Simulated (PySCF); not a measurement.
```xyz
13
charge 0, multiplicity 1
C    -1.3854   -0.8005    0.1778
N    -0.0066   -0.5659   -0.0191
N     0.8921   -1.4179   -0.5034
C     1.9316   -0.7247   -0.5997
N     1.8295    0.5535   -0.0514
C     0.4671    0.6317    0.1077
C    -0.2913    1.8220    0.2851
O    -1.4700    1.9609    0.4311
H    -2.0571   -0.7824   -0.8421
H    -1.7676    0.0643    1.1100
H    -1.4297   -1.9814    0.7405
H     2.9303   -1.0230   -0.7816
H     0.3581    2.7148    0.3515
```

Geometry: a distorted geometry made from a computed GFN2-xTB structure, not a minimum.

Describe the molecule in this file.

It has 13 atoms: 4 carbon, 5 hydrogen, 3 nitrogen and 1 oxygen (C₄H₅N₃O). Its SMILES string is `Cn1ncnc1C=O`. Independent rings (smallest set): 1 of 5 members, 1 of them aromatic. Among its groups: aldehyde. Coordination, clear cases only: 1 C tetrahedral; 1 N trigonal planar; 2 N bent; 2 C trigonal planar.

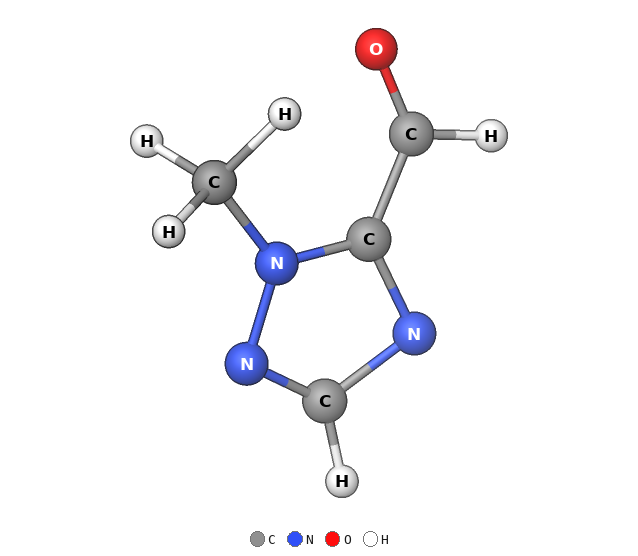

Timing: the TDDFT PBE0/def2-SVPD run behind this (13 atoms in its input) took 85 s of wall time on one thread (processor not recorded).
